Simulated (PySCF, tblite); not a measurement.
**C2H2O2, a complex of two parts: infrared bands, NMR shifts, interaction energy, spin-spin couplings, K edges and electronic excitations**

What infrared bands, NMR shifts, interaction energy, spin-spin couplings, K edges and electronic excitations should one expect for `C=O` with `[C-]#[O+]`?

Programs: tblite 0.8.0 and PySCF 2.14.0. All values are calculated, for the isolated system unless a continuum is named. Atoms count from 0, parts from 1.

## Step 1: Starting point

6 atoms, charge 0, multiplicity 1; geometry: rigid parts in contact. Parts: 1 = atoms 0–3, `C=O`, charge 0; 2 = atoms 4–5, `[C-]#[O+]`, charge 0.

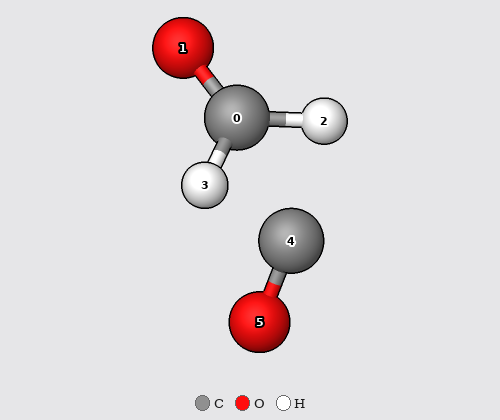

The starting geometry (carbon grey, oxygen red, hydrogen white), atoms numbered.

## Step 2: Bringing the parts together with GFN1-xTB

Job settings and geometry (Å):

```
{"job": {"kind": "dock", "xc": "GFN1-xTB", "basis": "xTB"}, "charge": 0, "multiplicity": 1, "parts": [{"atoms": "0-3", "charge": 0, "multiplicity": 1}, {"atoms": "4-5", "charge": 0, "multiplicity": 1}]}
C      0.005957    -0.001107     0.000021
O      1.177994    -0.217387     0.009902
H     -0.759945    -0.800030     0.011641
H     -0.424006     1.018524    -0.021563
C     -0.737659    -0.785226    -2.850902
O     -1.044309    -0.050080    -3.644638
```

With the program's defaults for keys left out, this is: GFN1-xTB search for minima from random contacts, gas phase.

Run with:

```sh
OMP_NUM_THREADS=1 python cluster_run.py task.json out
```

This one command runs all jobs of the session in turn.

What it wrote:

```text
step      E/eV     max force
  0    -396.77788    0.075
  1    -396.77787    0.168
  2    -396.77803    0.048
  3    -396.77810    0.070
  4    -396.77824    0.082
  5    -396.77844    0.071
  6    -396.77880    0.109
  7    -396.77970    0.186
  8    -396.78075    0.578
  9    -396.78303    0.216
 10    -396.78763    0.203
 11    -396.77695    2.047
 12    -396.78980    0.138
 13    -396.79089    0.090
 14    -396.78742    1.497
 15    -396.79242    0.198
 16    -396.79331    0.272
 17    -396.78495    1.975
 18    -396.79504    0.237
 19    -396.79615    0.258
 20    -396.76765    2.994
 21    -396.79770    0.145
 22    -396.79883    0.123
 23    -396.78196    2.532
 24    -396.80054    0.052
 25    -396.80191    0.070
 26    -396.78224    2.628
 27    -396.80340    0.060
 28    -396.80464    0.102
 29    -396.78425    2.630
 30    -396.80604    0.111
 31    -396.80715    0.162
 32    -396.78775    2.561
 33    -396.80853    0.174
 34    -396.80956    0.221
 35    -396.79261    2.426
 36    -396.81098    0.226
 37    -396.81198    0.266
 38    -396.80128    2.071
 39    -396.81358    0.266
 40    -396.81459    0.304
 41    -396.81148    1.487
 42    -396.81651    0.317
 43    -396.81743    0.353
 44    -396.81800    0.973
 45    -396.81979    0.361
 46    -396.82064    0.303
 47    -396.82306    0.444
 48    -396.82425    0.118
 49    -396.82513    0.198
 50    -396.82564    0.083
 51    -396.82606    0.081
 52    -396.82667    0.120
 53    -396.82778    0.078
 54    -396.83037    0.237
 55    -396.83164    0.175
 56    -396.82613    1.656
 57    -396.82937    0.651
 58    -396.83563    0.135
 59    -396.83690    0.377
 60    -396.83804    0.275
 61    -396.83955    0.050
 62    -396.83987    0.088
 63    -396.84021    0.114
 64    -396.84047    0.084
 65    -396.84066    0.037
 66    -396.84075    0.054
 67    -396.84086    0.027
 68    -396.84121    0.080
 69    -396.84171    0.172
 70    -396.84213    0.188
 71    -396.84302    0.336
 72    -396.84410    0.275
 73    -396.84499    0.401
 74    -396.84659    0.170
 75    -396.84602    0.860
 76    -396.84870    0.057
 77    -396.84949    0.050
 78    -396.83663    1.850
 79    -396.85002    0.076
 80    -396.85040    0.038
 81    -396.84949    0.884
 82    -396.85137    0.033
 83    -396.85196    0.055
 84    -396.83720    1.934
 85    -396.85235    0.037
 86    -396.85267    0.036
 87    -396.83906    1.858
 88    -396.85320    0.031
 89    -396.85363    0.033
 90    -396.84531    1.530
 91    -396.85433    0.047
 92    -396.85492    0.034
 93    -396.84664    1.492
 94    -396.85569    0.034
 95    -396.85632    0.046
 96    -396.84851    1.400
 97    -396.85722    0.075
 98    -396.85789    0.104
 99    -396.84988    1.410
100    -396.85901    0.107
101    -396.85977    0.155
102    -396.85490    0.863
103    -396.86139    0.227
104    -396.86231    0.171
105    -396.86130    0.426
106    -396.86447    0.080
107    -396.86528    0.068
108    -396.86684    0.120
109    -396.86744    0.145
110    -396.86782    0.279
111    -396.86818    0.289
112    -396.86899    0.312
113    -396.87096    0.241
114    -396.86825    0.941
115    -396.87411    0.275
116    -396.87621    0.279
117    -396.87514    1.057
118    -396.87924    0.184
119    -396.88047    0.269
120    -396.88182    0.728
121    -396.88349    0.326
122    -396.88436    0.215
123    -396.88559    0.088
124    -396.88591    0.096
125    -396.88649    0.103
126    -396.88724    0.096
127    -396.88815    0.069
128    -396.88885    0.079
129    -396.88928    0.073
130    -396.88955    0.058
131    -396.88974    0.075
132    -396.88981    0.061
133    -396.89003    0.070
134    -396.89026    0.074
135    -396.89098    0.080
136    -396.89129    0.074
137    -396.89157    0.036
138    -396.89165    0.020
139    -396.89166    0.013

distinct minima (kcal/mol above the one taken): 0.00 0.97
by PBE0-D3(BJ)/def2-SVP single points: 0.00 1.76
binding energy -3.165 kcal/mol
```

Step by step: (the energy doesn't fall at every step)

```
step  energy from step 0 (eV)  largest force (eV/Å)
   0                   0.0000                0.0748
   5                  -0.0006                0.0712
  10                  -0.0097                0.2034
  15                  -0.0145                0.1981
  20                   0.0102                2.9933
  25                  -0.0240                0.0699
  30                  -0.0282                0.1104
  35                  -0.0147                2.4254
  40                  -0.0367                0.3039
  45                  -0.0419                0.3603
  50                  -0.0478                0.0826
  55                  -0.0538                0.1742
  60                  -0.0602                0.2756
  65                  -0.0628                0.0370
  70                  -0.0643                0.1882
  75                  -0.0681                0.8599
  80                  -0.0725                0.0380
  85                  -0.0745                0.0372
  90                  -0.0674                1.5300
  95                  -0.0784                0.0467
 100                  -0.0811                0.1072
 105                  -0.0834                0.4265
 110                  -0.0899                0.2787
 115                  -0.0962                0.2755
 120                  -0.1039                0.7279
 125                  -0.1086                0.1035
 130                  -0.1117                0.0577
 135                  -0.1131                0.0800
 139                  -0.1138                0.0134
```

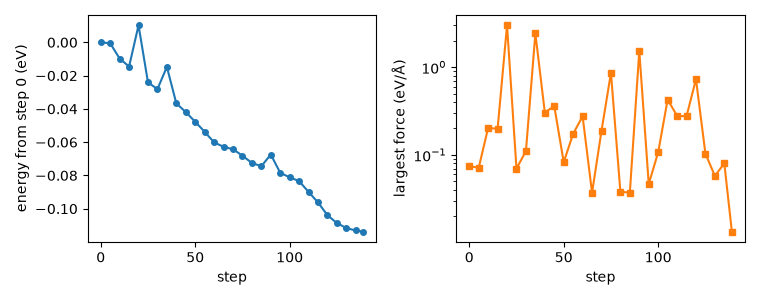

Energy and force, step by step.

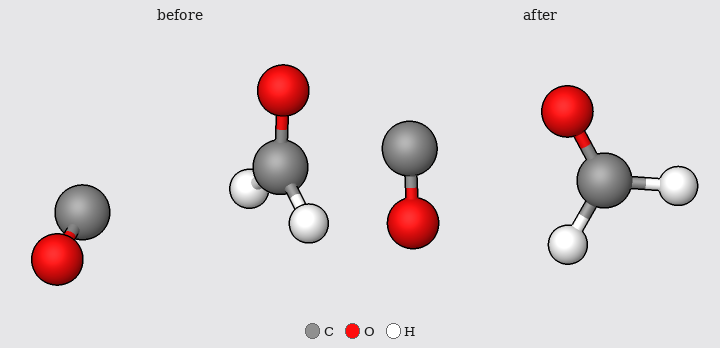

Before and after, at one scale.

Close pairs (by a distance rule), those that changed most:

```
 bond  before (Å)  after (Å)  change (Å)
C4–O5       1.124      1.130      +0.005
C0–O1       1.192      1.195      +0.003
C0–H3       1.107      1.105      -0.002
C0–H2       1.107      1.106      -0.001
```

Contacts between the parts in the structure taken on (a selection, picked against the atoms' radii; other short pairs can be missing):

```
  atoms  distance (Å)  kind (by distance and angle)  angle (°)
O1···C4          2.41  inside the van der Waals sum          –
```

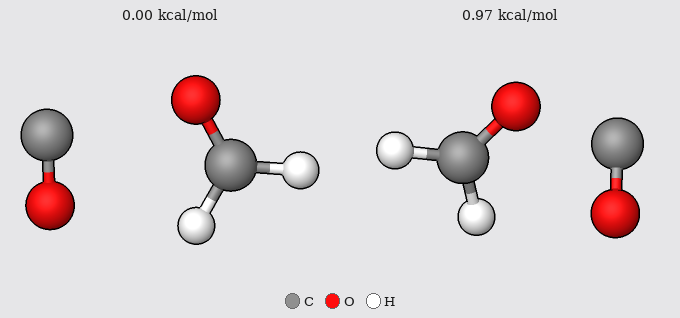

The minima found from 4 starts, with xTB energies counted from the lowest.

## Step 3: Infrared spectrum: GFN1-xTB

Job settings and geometry (Å):

```
{"job": {"kind": "ir", "xc": "GFN1-xTB", "basis": "xTB"}, "charge": 0, "multiplicity": 1, "parts": [{"atoms": "0-3", "charge": 0, "multiplicity": 1}, {"atoms": "4-5", "charge": 0, "multiplicity": 1}]}
C     -0.201314     0.239777    -0.205142
O      0.762837    -0.281376    -0.680255
H     -1.172825     0.295743    -0.730768
H     -0.201444     0.706479     0.795970
C      0.053570    -1.069496    -2.843633
O     -1.022793    -0.726434    -2.831711
```

With the program's defaults for keys left out, this is: GFN1-xTB harmonic vibrations, gas phase.

What it wrote:

```text
mode    cm-1     km/mol
  1      98.9     22.80
  2     129.5      7.03
  3     169.7      0.43
  4     210.3     60.71
  5     263.7      5.81
  6    1121.6      0.74
  7    1261.7     32.83
  8    1495.0      4.00
  9    1837.3    160.75
 10    2188.6    137.51
 11    2883.1     64.75
 12    2901.8     53.91
```

The strongest bands and the atoms that carry them:

```
cm⁻¹  km/mol                               atoms
 210    60.7  O1 40 %, C0 23 %, H2 14 %, H3 12 %
1262    32.8           H3 36 %, H2 35 %, C0 21 %
1837   160.8                    C0 56 %, O1 41 %
2189   137.5                    C4 57 %, O5 43 %
2883    64.8                    H2 68 %, H3 23 %
2902    53.9                    H3 70 %, H2 26 %
```

Strongest bands of the parts alone (cm⁻¹, km/mol): part 1: 1852 (177), 2859 (92), 2889 (54); part 2: 2242 (108).

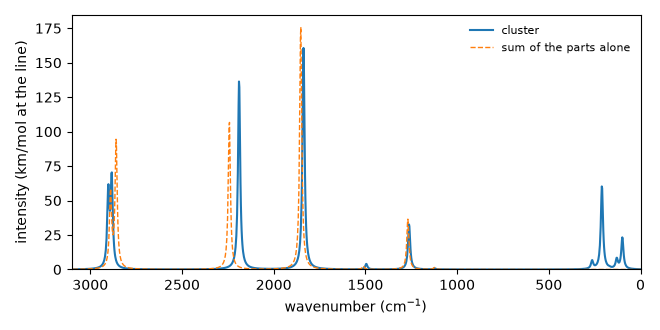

Infrared spectrum, unscaled, lines 14 cm⁻¹ wide, with the parts alone dashed.

On forming the cluster at 298.15 K and 1 atm (harmonic, kcal/mol): zero-point energy +1.17, all enthalpy terms beyond the electronic energy +1.00, −TΔS +7.45.

## Step 4: Geometry optimisation at PBE0-D3(BJ)/def2-SVPD

Job settings and geometry (Å):

```
{"job": {"xc": "PBE0", "basis": "def2-SVPD", "d3": "d3bj", "grid": 2, "kind": "geom", "shake": 0.01}, "charge": 0, "multiplicity": 1, "parts": [{"atoms": "0-3", "charge": 0, "multiplicity": 1}, {"atoms": "4-5", "charge": 0, "multiplicity": 1}]}
C     -0.180904     0.214221    -0.200961
O      0.757159    -0.285902    -0.682411
H     -1.193025     0.293424    -0.739420
H     -0.168214     0.708736     0.792443
C      0.050757    -1.076176    -2.854185
O     -1.026701    -0.721614    -2.834096
```

What it wrote:

```text
step   0  E = -227.39214363  max force = 0.062377
step   1  E = -227.39824847  max force = 0.004762
step   2  E = -227.39896662  max force = 0.003428
step   3  E = -227.39888960  max force = 0.011524
step   4  E = -227.39937658  max force = 0.005886
step   5  E = -227.39912921  max force = 0.007031
step   6  E = -227.39954003  max force = 0.000938
step   7  E = -227.39956676  max force = 0.000453
step   8  E = -227.39958169  max force = 0.000341
optimisation converged
```

It took 62 s on 1 thread of Intel Xeon at 2.50GHz, shared host; peak memory 0.46 GiB.

The steps of the relaxation: (the energy doesn't fall at every step)

```
step  energy from step 0 (eV)  largest force component (eV/Å)
   0                   0.0000                          3.2076
   1                  -0.1661                          0.2449
   2                  -0.1857                          0.1763
   3                  -0.1836                          0.5926
   4                  -0.1968                          0.3027
   5                  -0.1901                          0.3615
   6                  -0.2013                          0.0482
   7                  -0.2020                          0.0233
   8                  -0.2024                          0.0175
```

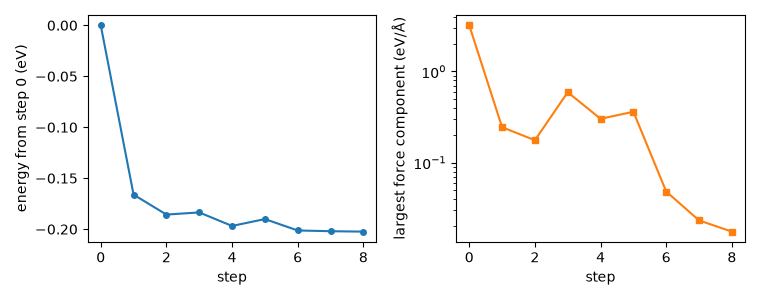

Energy and largest force along the relaxation.

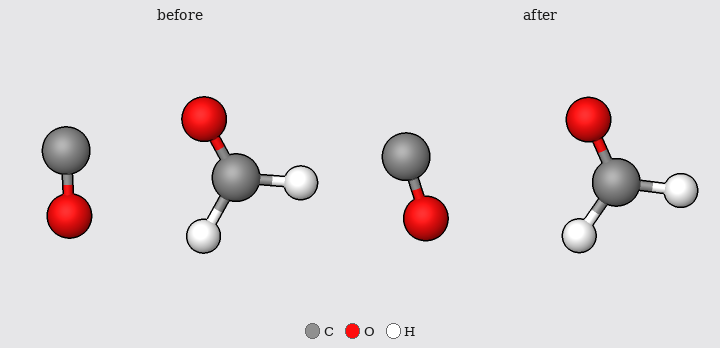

Before and after, at one scale.

Distances of close pairs at the start and the end, largest changes first:

```
 bond  before (Å)  after (Å)  change (Å)
C0–H2       1.149      1.116      -0.034
C0–O1       1.167      1.199      +0.032
C0–H3       1.110      1.115      +0.005
C4–O5       1.134      1.130      -0.004
```

The end geometry stands in the next job.

```
                         at the end point                 value
  point group (found at 0.08 Å tolerance)                    Cs
rotational constants (GHz, main isotopes)  24.017, 3.281, 2.886
                        dipole moment (D)                  2.47
```

Contacts at the end point (a selection, picked against the atoms' radii; other short pairs can be missing):

```
  atoms  distance (Å)  kind (by distance and angle)  angle (°)
O1···C4          3.18     at van der Waals distance          –
```

Against the parts relaxed at this level the binding energy is -1.55 kcal/mol, without counterpoise.

## Step 5: Nuclear shieldings: PBE0/pcSseg-1

Job settings and geometry (Å):

```
{"job": {"kind": "nmr", "xc": "PBE0", "basis": "pcSseg-1"}, "charge": 0, "multiplicity": 1, "parts": [{"atoms": "0-3", "charge": 0, "multiplicity": 1}, {"atoms": "4-5", "charge": 0, "multiplicity": 1}]}
C     -0.169278     0.341710     0.043310
O      0.839981    -0.159196    -0.367340
H     -1.110811     0.347434    -0.555167
H     -0.218374     0.829142     1.044996
C     -0.020694    -1.231661    -3.232789
O     -1.018528    -0.780442    -2.953551
```

Method: GIAO PBE0/pcSseg-1 NMR shielding, non-relativistic, gas phase.

What it wrote:

```text
coarse grid: 5584 points
cycle   1  E = -227.3480024738  dE =  3.986e-01  |g| = 8.677e-01  |ddm| = 2.101e+00
cycle   2  E = -226.8111197387  dE =  5.369e-01  |g| = 1.886e+00  |ddm| = 1.565e+00
cycle   3  E = -227.4925650268  dE = -6.814e-01  |g| = 5.119e-02  |ddm| = 1.146e+00
cycle   4  E = -227.4924479594  dE =  1.171e-04  |g| = 6.184e-02  |ddm| = 7.670e-02
cycle   5  E = -227.4931023380  dE = -6.544e-04  |g| = 1.744e-02  |ddm| = 3.547e-02
cycle   6  E = -227.4931582204  dE = -5.588e-05  |g| = 3.309e-03  |ddm| = 8.803e-03
cycle   7  E = -227.4931604087  dE = -2.188e-06  |g| = 8.386e-04  |ddm| = 2.835e-03
final grid: 55576 points
cycle   8  E = -227.5393248725  dE =  1.802e-05  |g| = 1.506e-02  |ddm| = 1.373e-02
cycle   9  E = -227.5391926698  dE =  1.322e-04  |g| = 3.098e-02  |ddm| = 2.014e-02
cycle  10  E = -227.5393650857  dE = -1.724e-04  |g| = 7.776e-04  |ddm| = 1.413e-02
cycle  11  E = -227.5393651879  dE = -1.022e-07  |g| = 3.646e-04  |ddm| = 5.085e-04
cycle  12  E = -227.5393652114  dE = -2.347e-08  |g| = 8.413e-05  |ddm| = 2.374e-04
cycle  13  E = -227.5393652128  dE = -1.382e-09  |g| = 1.211e-05  |ddm| = 6.072e-05
cycle  14  E = -227.5393652128  dE = -2.865e-11  |g| = 1.556e-06  |ddm| = 1.037e-05
converged SCF energy = -227.5393652128

GIAO shielding tensors (ppm)
atom      isotropic    diamagn.    paramagn.     s11        s22        s33       span
  0 C      -14.235     252.224    -266.459   -106.189    -38.922    102.405    208.594
  1 O     -455.035     400.375    -855.410  -1241.164   -531.831    407.889   1649.053
  2 H       21.554      30.634      -9.080     20.306     21.317     23.039      2.733
  3 H       21.401      29.246      -7.845     21.003     21.275     21.923      0.920
  4 C      -18.991     256.185    -275.176   -165.875   -162.997    271.899    437.773
  5 O      -79.436     401.597    -481.033   -330.669   -310.435    402.797    733.467

== part 1 alone, relaxed ==
coarse grid: 3416 points
cycle   1  E = -114.2384351022  dE =  2.106e-01  |g| = 7.057e-01  |ddm| = 1.611e+00
cycle   2  E = -113.8733394234  dE =  3.651e-01  |g| = 1.532e+00  |ddm| = 1.499e+00
cycle   3  E = -114.3380366286  dE = -4.647e-01  |g| = 3.516e-02  |ddm| = 1.120e+00
cycle   4  E = -114.3382315484  dE = -1.949e-04  |g| = 2.350e-02  |ddm| = 4.566e-02
cycle   5  E = -114.3383528358  dE = -1.213e-04  |g| = 5.554e-03  |ddm| = 1.526e-02
cycle   6  E = -114.3383585994  dE = -5.764e-06  |g| = 1.314e-03  |ddm| = 4.408e-03
final grid: 33160 points
cycle   7  E = -114.3604727904  dE =  1.021e-05  |g| = 1.121e-02  |ddm| = 9.875e-03
cycle   8  E = -114.3604008804  dE =  7.191e-05  |g| = 2.270e-02  |ddm| = 1.605e-02
cycle   9  E = -114.3604953759  dE = -9.450e-05  |g| = 4.984e-04  |ddm| = 1.150e-02
cycle  10  E = -114.3604954306  dE = -5.474e-08  |g| = 8.535e-05  |ddm| = 4.185e-04
cycle  11  E = -114.3604954323  dE = -1.663e-09  |g| = 1.010e-05  |ddm| = 5.639e-05
cycle  12  E = -114.3604954323  dE = -2.493e-11  |g| = 4.261e-07  |ddm| = 1.194e-05
converged SCF energy = -114.3604954323

GIAO shielding tensors (ppm)
atom      isotropic    diamagn.    paramagn.     s11        s22        s33       span
  0 C      -13.682     250.072    -263.754   -105.836    -33.035     97.826    203.663
  1 O     -473.218     397.638    -870.856  -1280.667   -538.179    399.191   1679.858
  2 H       21.454      28.227      -6.774     21.124     21.454     21.783      0.659
  3 H       21.457      28.229      -6.771     21.146     21.444     21.781      0.635

== part 2 alone, relaxed ==
coarse grid: 2176 points
cycle   1  E = -113.1001364621  dE =  1.907e-01  |g| = 5.340e-01  |ddm| = 1.355e+00
cycle   2  E = -112.8612967418  dE =  2.388e-01  |g| = 1.259e+00  |ddm| = 7.125e-01
cycle   3  E = -113.1520979122  dE = -2.908e-01  |g| = 2.196e-02  |ddm| = 5.279e-01
cycle   4  E = -113.1522055050  dE = -1.076e-04  |g| = 6.804e-03  |ddm| = 3.194e-02
cycle   5  E = -113.1522158911  dE = -1.039e-05  |g| = 1.091e-03  |ddm| = 6.634e-03
cycle   6  E = -113.1522161004  dE = -2.093e-07  |g| = 1.385e-04  |ddm| = 6.565e-04
final grid: 22416 points
cycle   7  E = -113.1762076547  dE =  1.266e-05  |g| = 1.148e-02  |ddm| = 9.765e-03
cycle   8  E = -113.1761203222  dE =  8.733e-05  |g| = 2.491e-02  |ddm| = 1.499e-02
cycle   9  E = -113.1762308387  dE = -1.105e-04  |g| = 1.291e-04  |ddm| = 1.052e-02
cycle  10  E = -113.1762308424  dE = -3.683e-09  |g| = 3.542e-05  |ddm| = 1.083e-04
cycle  11  E = -113.1762308427  dE = -2.598e-10  |g| = 7.330e-06  |ddm| = 2.952e-05
converged SCF energy = -113.1762308427

GIAO shielding tensors (ppm)
atom      isotropic    diamagn.    paramagn.     s11        s22        s33       span
  0 C      -17.825     256.634    -274.459   -163.203   -163.202    272.930    436.133
  1 O      -89.487     401.056    -490.543   -339.383   -339.383    410.306    749.689
```

Run time: 16 s. Hardware: 1 thread of Intel Xeon at 2.50GHz, shared host; peak memory 0.38 GiB.

No reference compound was run at this level, so shieldings alone are listed.

```
atoms                       environment  σ (ppm)
   C4                carbon bonded to O    -19.0
   C0           carbon bonded to O, 2 H    -14.2
   H3  hydrogen on a carbon bonded to O    21.40
   H2  hydrogen on a carbon bonded to O    21.55
   O1                oxygen bonded to C   -455.0
   O5                oxygen bonded to C    -79.4
```

The run also stored atomic charges by several schemes (e):

```
atoms  Mulliken    IAO  Hirshfeld  ESP fit
   C0      0.14   0.14       0.11     0.56
   O1     -0.34  -0.35      -0.20    -0.45
   C4      0.18   0.20       0.09    -0.01
   O5     -0.19  -0.20      -0.09     0.01
```

Mulliken charges:

```
atom  value (e)
  C0       0.14
  O1      -0.34
  H2       0.10
  H3       0.10
  C4       0.18
  O5      -0.19
```

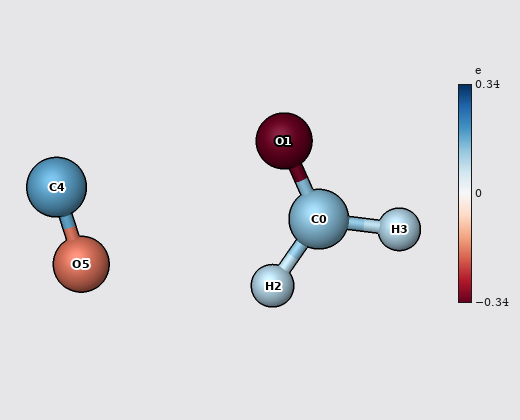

Mulliken charges, as colours on the atoms.

Mayer bond orders: C0–O1 2.03, C4–O5 2.37.

Against the parts alone, each relaxed by itself:

```
atom  σ alone (ppm)  σ in the cluster  shift on binding (ppm)
  O1        -473.22           -455.04                  -18.18
  O5         -89.49            -79.44                  -10.05
  C4         -17.82            -18.99                   +1.17
  C0         -13.68            -14.24                   +0.55
  H2          21.45             21.55                   -0.10
  H3          21.46             21.40                   +0.06
```

[end of part 1 of 3]
